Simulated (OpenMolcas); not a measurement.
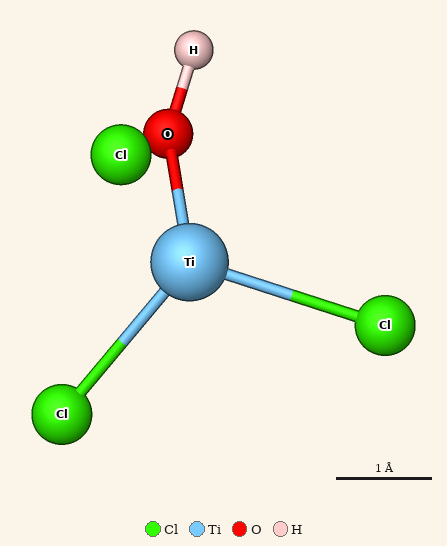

**Figure 1.** The input geometry (ball-and-stick view, seen at an oblique angle). Sticks mark near contacts. Bond lengths as drawn: Cl–Ti 2.18 Å, H–O 0.96 Å and O–Ti 1.74 Å.

# TiHCl$_{3}$O: single-point calculation (part 1 of 2)

TiHCl$_{3}$O, computed with MC-PDFT (tPBE)/def2-SVP (OpenMolcas 26.06).

A bond length was changed on purpose from its optimised value.

**The input**
```
&GATEWAY
BasLib
$CurrDir
Coord
6
bohr
Cl    -5.42010302    -2.30248199     4.77040951
Ti    -0.15227413    -0.65662314    -0.17702954
Cl     3.32085351    -2.57562112     0.92231863
Cl    -1.31033609    -1.84951275    -3.94565366
O      0.36261955     2.59996079    -0.16523765
H      0.85801125     4.05276334     0.79404402
Basis
def2-SVP
Group
NoSym
&SEWARD
&RASSCF
FileOrb
$CurrDir/step2.RasOrb
Spin
1
Nactel
2 0 0
Inactive
40
Ras2
2
OrbListing
Nothing
&MCPDFT
KSDFT
T:PBE
```

Run on 1 thread of Intel Xeon @ 2.50GHz (Skylake/Cascade Lake), 176 GiB of memory available, shared host.

Run as:
```bash
export MOLCAS_MEM=1860
pymolcas step7.inp > step7.log
```

**Log**
```
--- Start Module: gateway ---

                                              &GATEWAY

                       available to each process: 1.9 GB of memory, 1 thread

 Basis Set     1 Label: CL.DEF2-SVP
 Basis set is read from library:.
 basistype.tbl is not found

 Basis Set     2 Label: TI.DEF2-SVP
 Basis set is read from library:.
 basistype.tbl is not found

 Basis Set     3 Label: CL.DEF2-SVP
 Basis set is read from library:.
 basistype.tbl is not found

 Basis Set     4 Label: O.DEF2-SVP
 Basis set is read from library:.
 basistype.tbl is not found

 Basis Set     5 Label: H.DEF2-SVP
 Basis set is read from library:.
 basistype.tbl is not found

++    Symmetry information:
      ---------------------

                    Character Table for C1

                             E
                    a        1  x, y, xy, Rz, z, xz, Ry, yz, Rx, I
--

++    Basis set information:
      ----------------------

      Basis set label: CL.DEF2-SVP.........

      Electronic valence basis set:
      ------------------
      Associated Effective Charge  17.000000 au
      Associated Actual Charge     17.000000 au
      Nuclear Model: Point charge

      Shell  nPrim  nBasis  Cartesian Spherical Contaminant
         s      10       4        X
         p       7       3        X
         d       1       1                 X

      Basis set label: TI.DEF2-SVP.........

      Electronic valence basis set:
      ------------------
      Associated Effective Charge  22.000000 au
      Associated Actual Charge     22.000000 au
      Nuclear Model: Point charge

      Shell  nPrim  nBasis  Cartesian Spherical Contaminant
         s      14       5        X
         p       9       3        X
         d       5       2                 X
         f       1       1                 X

      Basis set label: CL.DEF2-SVP.........

      Electronic valence basis set:
      ------------------
      Associated Effective Charge  17.000000 au
      Associated Actual Charge     17.000000 au
      Nuclear Model: Point charge

      Shell  nPrim  nBasis  Cartesian Spherical Contaminant
         s      10       4        X
         p       7       3        X
         d       1       1                 X

      Basis set label: O.DEF2-SVP.........

      Electronic valence basis set:
      ------------------
      Associated Effective Charge   8.000000 au
      Associated Actual Charge      8.000000 au
      Nuclear Model: Point charge

      Shell  nPrim  nBasis  Cartesian Spherical Contaminant
         s       7       3        X
         p       4       2        X
         d       1       1                 X

      Basis set label: H.DEF2-SVP.........

      Electronic valence basis set:
      ------------------
      Associated Effective Charge   1.000000 au
      Associated Actual Charge      1.000000 au
      Nuclear Model: Point charge

      Shell  nPrim  nBasis  Cartesian Spherical Contaminant
         s       4       2        X
         p       1       1        X
--

++    Molecular structure info:
      -------------------------

                    ************************************************
                    **** Cartesian Coordinates / bohr, angstrom ****
                    ************************************************

     Center  Label                x              y              z                     x              y              z
        1      CL1             -5.420103      -2.302482       4.770410             -2.868195      -1.218421       2.524392
        2      TI2             -0.152274      -0.656623      -0.177030             -0.080580      -0.347470      -0.093680
        3      CL3              3.320854      -2.575621       0.922319              1.757320      -1.362960       0.488070
        4      CL4             -1.310336      -1.849513      -3.945654             -0.693400      -0.978720      -2.087950
        5      O5               0.362620       2.599961      -0.165238              0.191890       1.375840      -0.087440
        6      H6               0.858011       4.052763       0.794044              0.454040       2.144630       0.420190

                    ***************************************
                    *    InterNuclear Distances / bohr    *
                    ***************************************

               1 CL1           2 TI2           3 CL3           4 CL4           5 O5            6 H6
    1 CL1      0.000000
    2 TI2      7.411884        0.000000
    3 CL3      9.554409        4.117491        0.000000
    4 CL4      9.647027        4.119056        6.758129        0.000000
    5 O5       9.046239        3.297058        6.059750        6.073561        0.000000
    6 H6       9.778310        4.913449        7.072307        7.874219        1.810047        0.000000

                    *******************************************
                    *    InterNuclear Distances / angstrom    *
                    *******************************************

               1 CL1           2 TI2           3 CL3           4 CL4           5 O5            6 H6
    1 CL1      0.000000
    2 TI2      3.922200        0.000000
    3 CL3      5.055975        2.178883        0.000000
    4 CL4      5.104987        2.179710        3.576248        0.000000
    5 O5       4.787063        1.744728        3.206682        3.213990        0.000000
    6 H6       5.174459        2.600085        3.742504        4.166857        0.957836        0.000000
--

            Nuclear Potential Energy            463.50617141 au

--- Stop Module: gateway /rc=_RC_ALL_IS_WELL_ ---

--- Start Module: seward ---

                                              &SEWARD

                       available to each process: 1.9 GB of memory, 1 thread

               SEWARD will generate:
                  Multipole Moment integrals up to order  2
                  Kinetic Energy integrals
                  Nuclear Attraction integrals (point charge)
                  One-Electron Hamiltonian integrals
                  Velocity integrals
                  Orbital angular momentum around ( -0.7057  -1.3015   0.2989 )
                  Velocity quadrupole around ( -0.7057  -1.3015   0.2989 )
                  Two-Electron Repulsion integrals

                   Integrals are discarded if absolute value <: 1.00E-14
                   Integral cutoff threshold is set to       <: 1.00E-16

            Nuclear Potential Energy            463.50617141 au

      Basis set specifications :
      Symmetry species         a
      Basis functions          104

--- Stop Module: seward /rc=_RC_ALL_IS_WELL_ ---
--- Module seward spent 5 seconds ---

--- Start Module: rasscf ---

                                              &RASSCF

                       available to each process: 1.9 GB of memory, 1 thread

      Header of the ONEINT file:
      --------------------------

      OrdInt status: non-squared

      Cartesian coordinates in angstrom:
      -----------------------------------------------------
      No.  Label        X            Y            Z
      -----------------------------------------------------
       1   CL1       -2.86819500  -1.21842100   2.52439200
       2   TI2       -0.08058000  -0.34747000  -0.09368000
       3   CL3        1.75732000  -1.36296000   0.48807000
       4   CL4       -0.69340000  -0.97872000  -2.08795000
       5   O5         0.19189000   1.37584000  -0.08744000
       6   H6         0.45404000   2.14463000   0.42019000
      -----------------------------------------------------
      Nuclear repulsion energy =  463.50617141

++    Wave function specifications:
      -----------------------------

      Number of closed shell electrons          80
      Number of electrons in active shells       2
      Max number of holes in RAS1 space          0
      Max nr of electrons in RAS3 space          0
      Number of inactive orbitals               40
      Number of active orbitals                  2
      Number of secondary orbitals              62
      Spin quantum number                      0.0
      State symmetry                             1
--

++    Orbital specifications:
      -----------------------

      Symmetry species                           1
                                                 a
      Frozen orbitals                            0
      Inactive orbitals                         40
      Active orbitals                            2
      RAS1 orbitals                              0
      RAS2 orbitals                              2
      RAS3 orbitals                              0
      Secondary orbitals                        62
      Deleted orbitals                           0
      Number of basis functions                104
--

++    CI expansion specifications:
      ----------------------------

      Number of CSFs                             3
      Number of spin combinations                3
      Number of determinants                     4
      Number of root(s) required                 1
      Root chosen for geometry opt.              1
      CI root used                               1

      highest root included in the CI            1
      max. size of the explicit Hamiltonian      3
--

++    Optimization specifications:
      ----------------------------

      RASSCF algorithm: Conventional
      Maximum number of macro iterations       200
      Maximum number of SX iterations          100
      Threshold for RASSCF energy            1.000E-08
      Threshold for max MO rotation          1.000E-01
      Threshold for max BLB element          1.000E-04
      Level shift parameter                  5.000E-01
      Make Quasi-Newton update
--

      The MO-coefficients are taken from the file:
      step2.RasOrb
      Title: RASSCF average (pseudo-natural) orbitals

      Total molecular charge    0.00

      ************************************************************************************************************************
      *                                            Wave function control section                                             *
      ************************************************************************************************************************

                                         RASSCF iterations: Energy and convergence statistics
                                         ----------------------------------------------------
```

Run time: the OpenMolcas run behind this (6 atoms in its input) took 13 s (wall time) on one thread of Intel Xeon Platinum 8259CL (Skylake/Cascade Lake). The machine was shared with other jobs, which can slow a run.
